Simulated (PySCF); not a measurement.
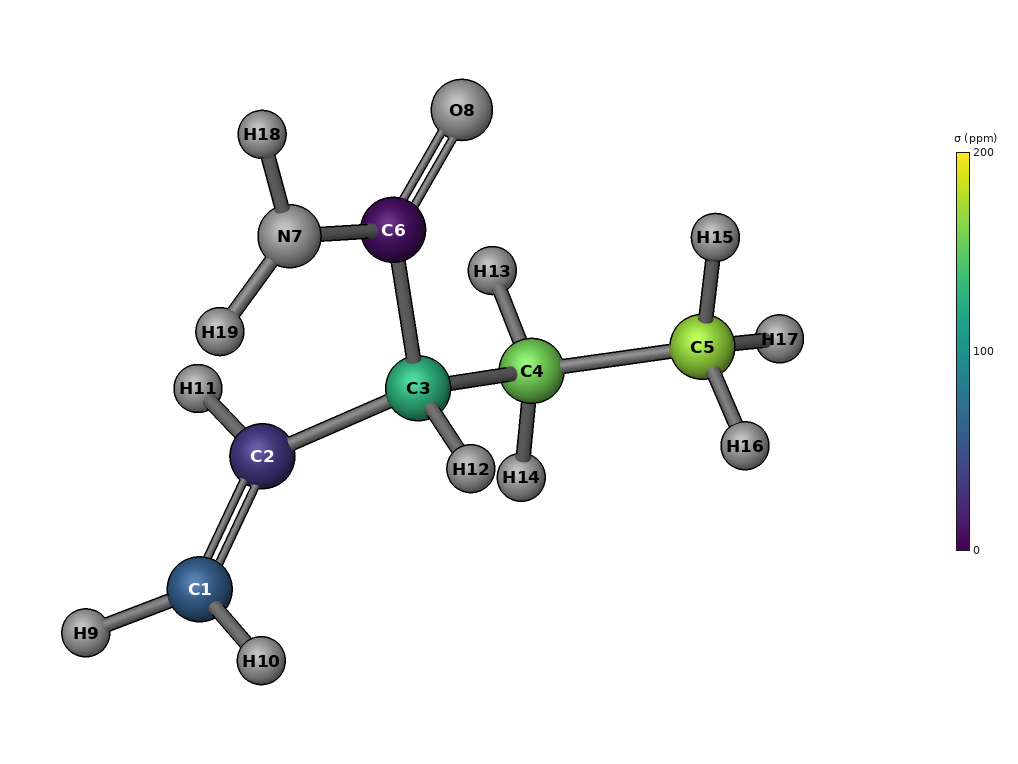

Atoms are coloured by their isotropic NMR shieldings (C only, the others grey). Computed geometry: PBE0-D3(BJ)/def2-SVP optimisation. No frequency run is at hand to confirm it as a minimum. Properties computed with GIAO PBE0/pcSseg-1 NMR shielding, non-relativistic, IEF-PCM chloroform (PySCF 2.14.0).

Question: Which C atom is the most shielded (lowest chemical shift)?

Answer: C5 (169.3 ppm).

Question: Which C atom is the least shielded (highest chemical shift)?

Answer: C6 (8.5 ppm).

Question: How wide is the range of C shifts?

Answer: 160.8 ppm.

List the isotropic NMR shieldings of the C atoms.

| atom | σ (ppm) |
| --- | --- |
| C1 | 59.7 |
| C2 | 32.8 |
| C3 | 130.1 |
| C4 | 157.7 |
| C5 | 169.3 |
| C6 | 8.5 |

The PBE0/pcSseg-1 NMR shielding run behind this (19 atoms in its input) needed 88 s of wall time on one thread (processor not recorded).
